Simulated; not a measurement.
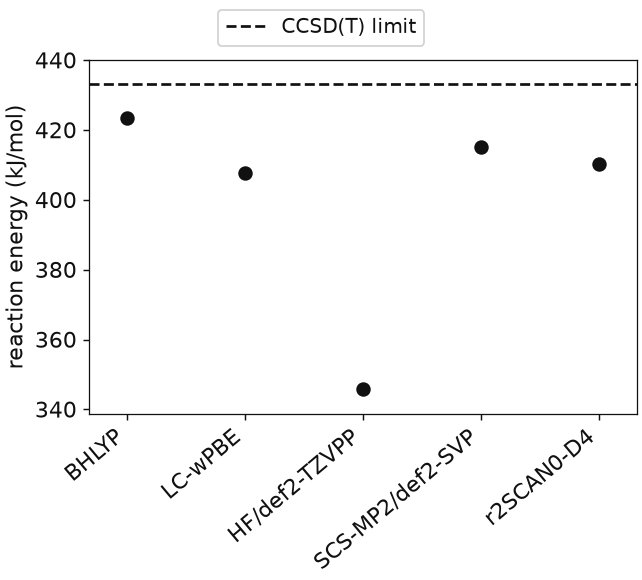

Electronic reaction energy of SiHClF₂ (F[SiH](F)Cl) → H ([H]) [doublet] + SiClF₂ (F[Si](F)Cl) [doublet] (SMILES in brackets) at several levels (functionals in def2-TZVPP unless a basis is named), isolated molecules at PBE0-D4 triple-zeta geometries, minima by their frequencies, no zero-point or thermal terms. The line is frozen-core CCSD(T) at the basis limit (MP2 extrapolated from triple and quadruple zeta, plus CCSD(T) less MP2 in a smaller set). No dispersion term is added to BHLYP and LC-wPBE. The distance of SCS-MP2/def2-SVP to the limit includes basis error. The limit lies 6.7 kJ/mol from CCSD(T)/def2-TZVPP, so the line itself is uncertain by a part of that.

Question: What do zero-point energy and temperature add?

Answer: Zero-point change −24.6 kJ/mol; at 298.15 K and 1 bar the CCSD(T) limit plus thermal terms gives an enthalpy of reaction of 414.5 and a free energy of 378.7 kJ/mol (harmonic PBE0-D4 modes, ideal gas).

Question: What range do the values span, the line included?

Answer: From 345.7 kJ/mol (HF/def2-TZVPP) to 433.1 kJ/mol (CCSD(T) limit).
